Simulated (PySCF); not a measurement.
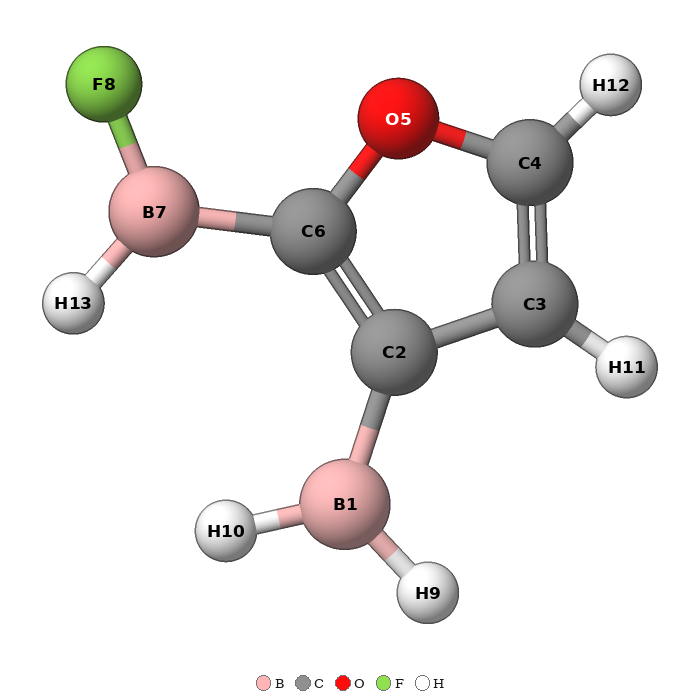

The computed structure is the end point of a GFN2-xTB optimisation. No frequency run is at hand to confirm it as a minimum. Properties computed with B3LYP/pcJ-1 indirect spin-spin coupling, non-relativistic, gas phase (PySCF 2.14.0). Isotopes: 11B, 13C, 19F, 1H, 17O.

Give the spin–spin coupling constants of these pairs, with the number of bonds between them: B1/C2, B1/H9, B1/H10, C6/B7, B1/C6, O5/B7, B1/B7, B1/C4, B1/O5, C2/F8, C3/B7, C4/B7.

```csv
pair,bonds apart,J (Hz)
"B1, C2",1,68.4
"B1, H9",1,132.1
"B1, H10",1,132.4
"C6, B7",1,90.5
"B1, C6",2,8.6
"O5, B7",2,−8.1
"B1, B7",3,1.8
"B1, C4",3,3.9
"B1, O5",3,−2.5
"C2, F8",3,17.1
"C3, B7",3,3.1
"C4, B7",3,4.6
```

Density functionals are unreliable for couplings to fluorine, so those rows may be far off.

The geometry is semi-empirical. Around B such bond lengths and angles can be off by a tenth of an ångström or more and by several degrees, and values that hang on the shape move with them.

Time and hardware: the B3LYP/pcJ-1 indirect spin-spin coupling run behind this (13 atoms in its input) took 70 s of wall time on one thread of Arm Neoverse V1, with a peak memory of 1 GiB. The host was shared with other jobs, which can slow a run.
